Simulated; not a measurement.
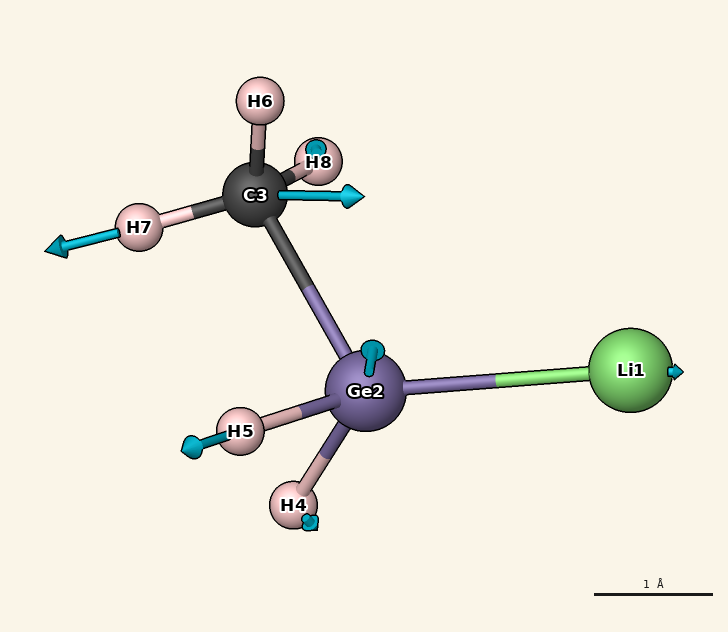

Arrows show the forces on the atoms, 0.3 Å of arrow for 1 eV/Å; forces under a tenth of the largest aren't drawn. Level of theory: PBE-D4/def2-TZVPP.

On which atom is the force largest, and how large is it?

On C3: 2.92 eV/Å.

Which bond do the forces act along most?

C3–H7, now 1.034 Å: the forces push its atoms apart, so a first step downhill lengthens it.

List the force components in the frame of the picture (x right, y up, z towards the viewer), in eV/Å.

| atom | Fx | Fy | Fz |
| --- | --- | --- | --- |
| Li1 | 0.46 | −0.02 | 0.11 |
| Ge2 | 0.16 | 0.93 | −1.65 |
| C3 | 2.43 | −0.05 | 1.61 |
| H4 | 0.36 | −0.38 | −0.44 |
| H5 | −1.34 | −0.45 | 1.84 |
| H6 | 0.12 | 0.22 | −0.03 |
| H7 | −2.14 | −0.54 | −0.73 |
| H8 | −0.06 | 0.29 | −0.72 |

Time and hardware: the PBE-D4/def2-TZVPP run behind this (8 atoms in its input) took 1.4 s of wall time on 4 threads (processor not recorded). The program was a development build.
